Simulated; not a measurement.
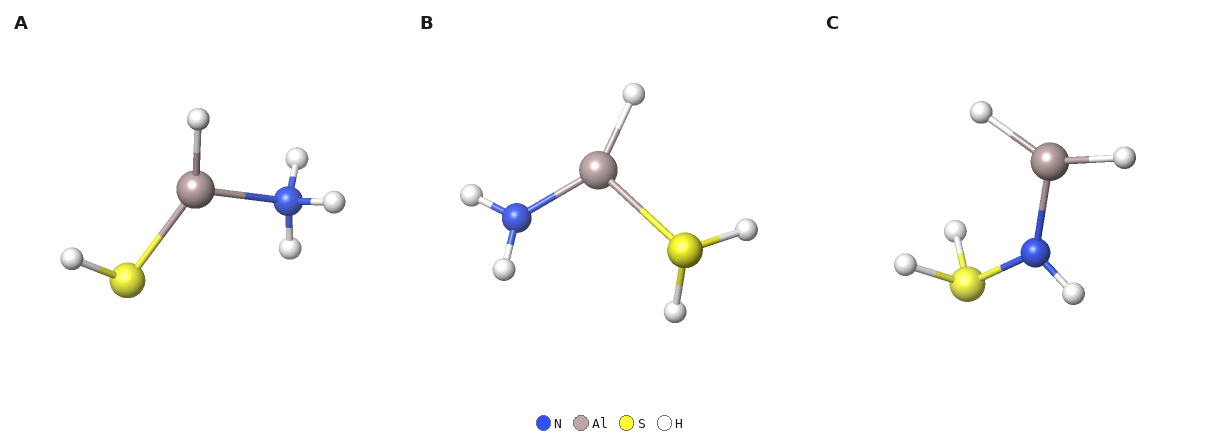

3 stationary structures of one formula. The species has charge +1 and is a spin singlet. Geometries: PBE-D4/def2-SVP. Electronic energies: PBE-D4/def2-SVP, without zero-point energy. No frequency run is at hand to confirm each as a minimum. Each is one conformer, not always the lowest.

Which structure is the most stable?

A is lowest; B lies 110.3 kJ/mol above it (C1), C lies 312.7 kJ/mol above it.

Run times: 3 timed runs behind this (inputs of 8 atoms) needed 14 to 27 s of wall time each, on 2 threads of Arm Neoverse V1. The hosts were shared, and the program was a development build.
